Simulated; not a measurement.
Single-point calculation, with input and output: GeH₃O₂

The run: single-point calculation of GeH₃O₂, multiplicity 2. Method and program: PBE/def2-SVP, UKS.

The geometry was optimised with B3LYP/def2-SVP.

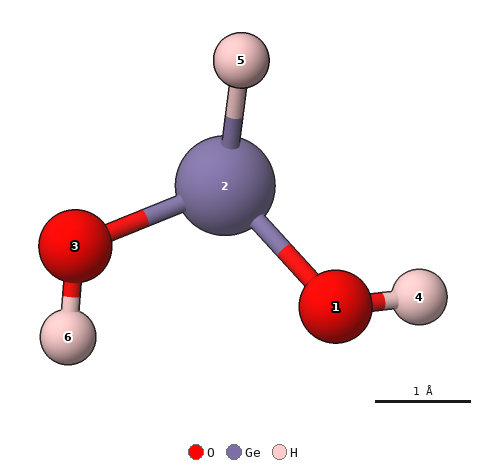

The structure as given in the input (ball-and-stick view, seen on its broad side; atoms are numbered from 1 in the order of the input). Sticks mark near contacts. Bond lengths as drawn: Ge–H 1.58 Å, Ge–O 1.79 to 1.80 Å and H–O 0.97 Å.

The input:
```yaml
crystal:
  periodic: [false, false, false]
  atoms:
    - symbol: O
      position_ang: [-0.337416, 1.007516, -0.954385]
    - symbol: Ge
      position_ang: [-0.180051, -0.170122, 0.402530]
    - symbol: O
      position_ang: [1.544837, -0.633846, 0.339568]
    - symbol: H
      position_ang: [-1.255994, 1.212232, -1.178066]
    - symbol: H
      position_ang: [-0.310826, 0.544233, 1.800512]
    - symbol: H
      position_ang: [1.861050, -0.743614, -0.568959]
basis:
  gaussian: {orbitals: def2-SVP}
magnetization: {spin_polarized: true, initial_magnetization: 1}
hamiltonian: {xc: {name: PBE}}
```

Command:
```bash
dft run in.yaml --threads 1 --pin off --max-ram 3480MiB --events-out events.jsonl --progress --plain --runs-dir runs
```

The program's output:
```
Functional definition: PBE
  name "PBE"
  parameter kappa = 0.804
  parameter beta = 0.06672455060314922
  exchange = pbe_x(kappa = kappa, mu = beta*pi^2/3)
  correlation = pbe_c(beta = beta)
811 factors; their error is unknown
mean field evaluation 1: about -60627.1327 eV, gradient 5.6e1 eV
mean field evaluation 2: about -60545.4991 eV, gradient 1.4e2 eV
mean field evaluation 4: about -60637.1477 eV, gradient 1.3e1 eV
mean field evaluation 8: about -60637.9002 eV, gradient 7.4e-2 eV
mean field evaluation 16: about -60637.8577 eV, gradient 1.6e-5 eV
mean field -60637.85774576 eV, -2228.4001703406 hartree, gradient 1.6e-5 eV, S^2 0.751724; 0 other end points of the search recorded, 0 dependent functions left out
reference -60637.85777516 eV, -2228.4001714209 hartree; 26, 25 occupied and 49, 50 virtual orbitals, 811 factors
Total energy: -60637.85777516 eV, -2228.4001714209 hartree
```

Summary:

| quantity | value |
| --- | --- |
| outcome | converged |
| total energy | −2228.400171 hartree |
| basis functions | 75 |
| ⟨S²⟩ | 0.752 |
| SCF solution under orbital rotations | stable |
| hardware | 1 thread of Arm Neoverse V2, 24 GiB of memory available, shared host |
| wall time | 1.8 s |
| peak memory | 0.12 GiB |
